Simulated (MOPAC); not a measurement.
# Frequency calculation, with input and output: C$_{2}$HBrCl$_{2}$ (part 1 of 2)

The run: frequency calculation of C$_{2}$HBrCl$_{2}$, SMILES ClC=C(Cl)Br. Method and program: PM6-DH+, closed shell, dispersion DH+ (MOPAC 23.2.5).

The geometry was optimised with PM6-DH+.

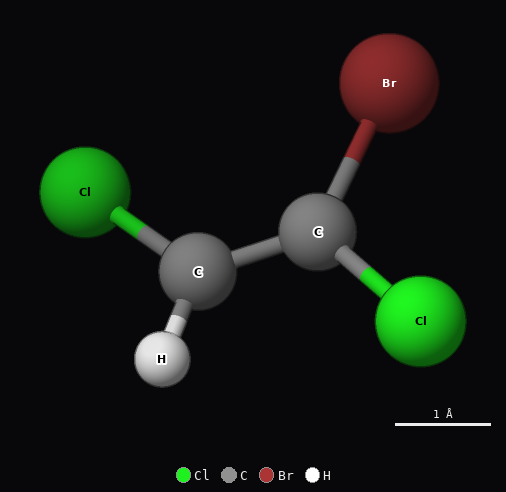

The input geometry (ball-and-stick view, seen at a tilt).

### Input file (mol.mop)
```
PM6-DH+ FORCE SINGLET THERMO(298,398,100) THREADS=1 AUX(PRECISION=6)

ClC=C(Cl)Br
Cl     1.124387 +1     1.005385 +1     1.529038 +1
C      0.645278 +1     0.369794 +1     0.018581 +1
C     -0.476601 +1    -0.327507 +1    -0.176254 +1
Cl    -0.831909 +1    -0.906937 +1    -1.753195 +1
Br    -1.766270 +1    -0.766652 +1     1.133159 +1
H      1.353286 +1     0.589318 +1    -0.790493 +1
```

Run as:
```bash
mopac mol.mop
```

### Log
```
MOPAC v23.2.5
PM6-DH+ CALCULATION RESULTS

 *  PM6-DH+    - CORRECT DISPERSION AND HYDROGEN BOND TERMS USING PM6-DH+
 *  SINGLET    - SPIN STATE DEFINED AS A SINGLET
 *  FORCE      - FORCE CALCULATION SPECIFIED
 *  THREADS=1  - MULTI-THREADING NOT USED
 *  AUX        - OUTPUT AUXILIARY INFORMATION
 *  THERMO     - THERMODYNAMIC QUANTITIES TO BE CALCULATED
PM6-DH+ FORCE SINGLET THERMO(298,398,100) THREADS=1 AUX(PRECISION=6)

 ClC=C(Cl)Br
   ATOM   CHEMICAL          X               Y               Z
  NUMBER   SYMBOL      (ANGSTROMS)     (ANGSTROMS)     (ANGSTROMS)

     1      Cl          1.12438700  *   1.00538500  *   1.52903800  *
     2       C          0.64527800  *   0.36979400  *   0.01858100  *
     3       C         -0.47660100  *  -0.32750700  *  -0.17625400  *
     4      Cl         -0.83190900  *  -0.90693700  *  -1.75319500  *
     5      Br         -1.76627000  *  -0.76665200  *   1.13315900  *
     6       H          1.35328600  *   0.58931800  *  -0.79049300  *

          CARTESIAN COORDINATES

    NO.       ATOM           X           Y           Z

     1        Cl          1.1244      1.0054      1.5290
     2         C          0.6453      0.3698      0.0186
     3         C         -0.4766     -0.3275     -0.1763
     4        Cl         -0.8319     -0.9069     -1.7532
     5        Br         -1.7663     -0.7667      1.1332
     6         H          1.3533      0.5893     -0.7905

 "Third-Generation Hydrogen-Bonding Corrections for Semiempirical QM Methods and Force Fields"

           Empirical Formula: C2 H Cl2 Br  =     6 atoms

      MOLECULAR POINT GROUP   :   Cs

 SINGLET STATE CALCULATION

      RHF CALCULATION, NO. OF DOUBLY OCCUPIED LEVELS = 15

          HEAT OF FORMATION =       8.881116 KCALS/MOLE

          CARTESIAN COORDINATE DERIVATIVES

   NUMBER  ATOM         X            Y            Z

     1      Cl     -0.003634     0.012813     0.001343
     2       C      0.000597    -0.020518    -0.006795
     3       C     -0.001633    -0.012812     0.017164
     4      Cl     -0.009847     0.007105    -0.003649
     5      Br      0.003919     0.010137    -0.006071
     6       H      0.010587     0.003266    -0.001995

 DIPOLE           X         Y         Z       TOTAL
 POINT-CHG.     0.273    -1.240     0.000     1.270
 HYBRID        -0.136     0.513    -0.000     0.531
 SUM            0.137    -0.727    -0.000     0.740

          GRADIENT NORM =   0.03938

          MOLECULAR WEIGHT =  175.84

          ROTATIONAL CONSTANTS IN CM(-1)

          A =    0.06884061   B =    0.04855280   C =    0.02847182

           PRINCIPAL MOMENTS OF INERTIA IN UNITS OF 10**(-40)*GRAM-CM**2

          A =      406.6314   B =      576.5425   C =      983.1738

          ORIENTATION OF MOLECULE IN FORCE CALCULATION

    NO.       ATOM         X         Y         Z

     1         Cl      -1.9637   -1.5745    0.0002
     2          C      -0.2564   -1.5745    0.0002
     3          C       0.4904   -0.4677    0.0002
     4         Cl       2.2009   -0.6190    0.0002
     5         Br      -0.1427    1.3128   -0.0002
     6          H       0.1790   -2.5817    0.0002

    FIRST DERIVATIVES WILL BE USED IN THE CALCULATION OF SECOND DERIVATIVES

          ESTIMATED TIME TO COMPLETE CALCULATION =        0.28 SECONDS

    FOR POINT-GROUP Cs   THERE ARE   2 UNIQUE SYMMETRY FUNCTIONS.

 STEP:   1 TIME =     0.01 SECS, INTEGRAL =      0.01 TIME LEFT: 172799.98
 STEP:   2 TIME =     0.01 SECS, INTEGRAL =      0.02 TIME LEFT: 172799.97
 STEP:   3 TIME =     0.01 SECS, INTEGRAL =      0.03 TIME LEFT: 172799.96
 STEP:   4 TIME =     0.01 SECS, INTEGRAL =      0.04 TIME LEFT: 172799.95
 STEP:   5 TIME =     0.01 SECS, INTEGRAL =      0.05 TIME LEFT: 172799.94
 STEP:   6 TIME =     0.01 SECS, INTEGRAL =      0.07 TIME LEFT: 172799.93
 STEP:   7 TIME =     0.01 SECS, INTEGRAL =      0.08 TIME LEFT: 172799.91
 STEP:   8 TIME =     0.01 SECS, INTEGRAL =      0.09 TIME LEFT: 172799.90
 STEP:   9 TIME =     0.01 SECS, INTEGRAL =      0.10 TIME LEFT: 172799.89
 STEP:  10 TIME =     0.01 SECS, INTEGRAL =      0.11 TIME LEFT: 172799.88
 STEP:  11 TIME =     0.01 SECS, INTEGRAL =      0.12 TIME LEFT: 172799.87
 STEP:  12 TIME =     0.01 SECS, INTEGRAL =      0.14 TIME LEFT: 172799.86
 STEP:  13 TIME =     0.01 SECS, INTEGRAL =      0.14 TIME LEFT: 172799.85
 STEP:  14 TIME =     0.01 SECS, INTEGRAL =      0.16 TIME LEFT: 172799.84
 STEP:  15 TIME =     0.01 SECS, INTEGRAL =      0.17 TIME LEFT: 172799.82
 STEP:  16 TIME =     0.01 SECS, INTEGRAL =      0.18 TIME LEFT: 172799.81
 STEP:  17 TIME =     0.01 SECS, INTEGRAL =      0.19 TIME LEFT: 172799.80
 STEP:  18 TIME =     0.01 SECS, INTEGRAL =      0.20 TIME LEFT: 172799.79

(To convert to Hartree/Bohr^2, multiply by (10^(-21) x N x a0^2)/(4.184 x 627.51) =  0.0642)

           FORCE MATRIX IN MILLIDYNES/ANGSTROM

                 Cl  1       C  2       C  3      Cl  4      Br  5       H  6
 ------------------------------------------------------------------------------
    Cl    1   4.567098
     C    2   3.102395  14.001782
     C    3   1.000778   9.163515  13.063277
    Cl    4   0.102372   1.101914   2.961145   4.475851
    Br    5   0.040086   0.811265   2.299352   0.740811   3.538040
     H    6   0.680599   3.380490   0.744408   0.073401   0.078605   4.175377

          HEAT OF FORMATION =       8.881116 KCALS/MOLE

          ZERO POINT ENERGY      14.502 KCAL/MOL

           NORMAL COORDINATE ANALYSIS (Total motion = 1 Angstrom)

   Root No.       1         2         3         4         5         6         7         8

                 1 A'      1 A"      2 A'      3 A'      2 A"      4 A'      3 A"      5 A'

                 115.3     178.9     224.9     388.5     427.5     538.9     851.9     861.3

           1    0.0677    0.0000   -0.1231   -0.1980   -0.0000    0.0253   -0.0000    0.0636
           2    0.3469   -0.0000    0.0135   -0.0711    0.0000   -0.0167    0.0000   -0.0151
           3   -0.0001   -0.0802   -0.0000    0.0000    0.0004    0.0000    0.0093    0.0000
           4    0.0762   -0.0000   -0.0932   -0.0926    0.0000   -0.0250    0.0000   -0.2069
           5   -0.0180    0.0000   -0.0961    0.1668   -0.0000    0.2784   -0.0000    0.1136
           6    0.0000    0.2523    0.0000   -0.0000   -0.1011   -0.0000   -0.1430   -0.0000
           7    0.1399   -0.0000   -0.0703    0.1274   -0.0000    0.0132   -0.0000    0.2245
           8   -0.0612    0.0000   -0.1154    0.0291    0.0001    0.2329    0.0000   -0.1939
           9    0.0000    0.1114    0.0000    0.0000    0.3551   -0.0000    0.0512    0.0000
          10    0.1237    0.0000   -0.0554    0.2398    0.0000   -0.0653    0.0000   -0.0462
          11    0.0252   -0.0000    0.2808    0.0041   -0.0000   -0.0048   -0.0000    0.0122
          12    0.0000   -0.0702   -0.0000    0.0000   -0.0320   -0.0000   -0.0029    0.0000
          13   -0.1165   -0.0000    0.1055   -0.0217    0.0000    0.0185   -0.0000   -0.0061
          14   -0.1523    0.0000   -0.0974   -0.0014   -0.0000   -0.0712    0.0000    0.0132
          15    0.0000    0.0060    0.0000   -0.0000   -0.0179    0.0000    0.0010   -0.0000
          16   -0.0699   -0.0000   -0.1401   -0.1611    0.0000    0.0756   -0.0000   -0.3393
          17   -0.0680    0.0001   -0.1089    0.1293   -0.0001    0.3087    0.0001    0.0133
          18    0.0000    0.4800    0.0000   -0.0000   -0.4935   -0.0000    0.7926   -0.0000

   Root No.       9        10        11        12

                 6 A'      7 A'      8 A'      9 A'

                 885.4    1240.5    1731.5    2699.6

           1   -0.1127   -0.0100    0.0065    0.0017
           2   -0.0053    0.0075   -0.0001   -0.0007
           3   -0.0000   -0.0000   -0.0000    0.0000
           4    0.3212   -0.0489   -0.2455    0.0231
           5   -0.0118   -0.0066   -0.3130   -0.0662
           6    0.0000   -0.0000    0.0000    0.0000
           7    0.3349    0.0220    0.2276    0.0011
           8   -0.0047   -0.0522    0.3412   -0.0045
           9    0.0000    0.0000   -0.0000    0.0000
          10   -0.1074   -0.0024   -0.0042    0.0000
          11   -0.0008   -0.0001    0.0010   -0.0002
          12   -0.0000   -0.0000    0.0000    0.0000
          13   -0.0021   -0.0007    0.0010   -0.0000
          14    0.0061    0.0013   -0.0025    0.0002
          15   -0.0000   -0.0000    0.0000   -0.0000
          16    0.0894    0.8108    0.0546   -0.3470
          17   -0.0754    0.3358   -0.1701    0.8555
          18    0.0000   -0.0000    0.0000   -0.0002

           MASS-WEIGHTED COORDINATE ANALYSIS (NORMAL COORDINATES)

   Root No.       1         2         3         4         5         6         7         8

                 1 A'      1 A"      2 A'      3 A'      2 A"      4 A'      3 A"      5 A'

                 115.3     178.9     224.9     388.5     427.5     538.9     851.9     861.3

           1    0.1399    0.0000   -0.3108   -0.5665   -0.0000    0.0991   -0.0000    0.2617
           2    0.7171   -0.0001    0.0340   -0.2033    0.0000   -0.0654    0.0000   -0.0621
           3   -0.0001   -0.3833   -0.0000    0.0000    0.0015    0.0000    0.0579    0.0000
           4    0.0918   -0.0000   -0.1370   -0.1542    0.0000   -0.0569    0.0000   -0.4958
           5   -0.0217    0.0001   -0.1412    0.2779   -0.0000    0.6347   -0.0001    0.2722
           6    0.0000    0.7020    0.0000   -0.0001   -0.2512   -0.0001   -0.5184   -0.0001
           7    0.1684   -0.0000   -0.1033    0.2121   -0.0000    0.0301   -0.0000    0.5380
           8   -0.0736    0.0001   -0.1695    0.0485    0.0001    0.5311    0.0000   -0.4647
           9    0.0000    0.3100    0.0000    0.0000    0.8825   -0.0001    0.1858    0.0001
          10    0.2558    0.0000   -0.1398    0.6860    0.0000   -0.2556    0.0000   -0.1902
          11    0.0521   -0.0001    0.7089    0.0118   -0.0000   -0.0190   -0.0000    0.0502
          12    0.0000   -0.3357   -0.0001    0.0000   -0.1364   -0.0000   -0.0181    0.0000
          13   -0.3617   -0.0000    0.4000   -0.0933    0.0000    0.1090   -0.0000   -0.0375
          14   -0.4727    0.0000   -0.3692   -0.0060   -0.0000   -0.4187    0.0000    0.0815
          15    0.0001    0.0431    0.0001   -0.0000   -0.1150    0.0001    0.0090   -0.0000
          16   -0.0244   -0.0000   -0.0596   -0.0777    0.0000    0.0499   -0.0000   -0.2355
          17   -0.0237    0.0001   -0.0464    0.0624   -0.0001    0.2039    0.0001    0.0092
          18    0.0000    0.3869    0.0000   -0.0000   -0.3553   -0.0000    0.8324   -0.0000

   Root No.       9        10        11        12

                 6 A'      7 A'      8 A'      9 A'

                 885.4    1240.5    1731.5    2699.6

           1   -0.3604   -0.0644    0.0194    0.0104
           2   -0.0170    0.0485   -0.0004   -0.0042
           3   -0.0000   -0.0000   -0.0000    0.0000
           4    0.5980   -0.1838   -0.4277    0.0834
           5   -0.0220   -0.0248   -0.5454   -0.2393
           6    0.0000   -0.0000    0.0001    0.0000
           7    0.6235    0.0829    0.3966    0.0038
           8   -0.0088   -0.1963    0.5946   -0.0161
           9    0.0000    0.0000   -0.0001    0.0000
          10   -0.3434   -0.0158   -0.0126    0.0003
          11   -0.0025   -0.0005    0.0030   -0.0010
          12   -0.0000   -0.0000    0.0000    0.0000
          13   -0.0102   -0.0066    0.0045   -0.0002
          14    0.0295    0.0127   -0.0112    0.0018
          15   -0.0000   -0.0000    0.0000   -0.0000
          16    0.0482    0.8829    0.0276   -0.3635
          17   -0.0406    0.3656   -0.0859    0.8962
          18    0.0000   -0.0000    0.0000   -0.0002

          DESCRIPTION OF VIBRATIONS
```

Run time: the MOPAC run behind this (6 atoms in its input) took 0.24 s of wall time on one thread of Arm Neoverse V1. The host was shared with other jobs, which can slow a run.
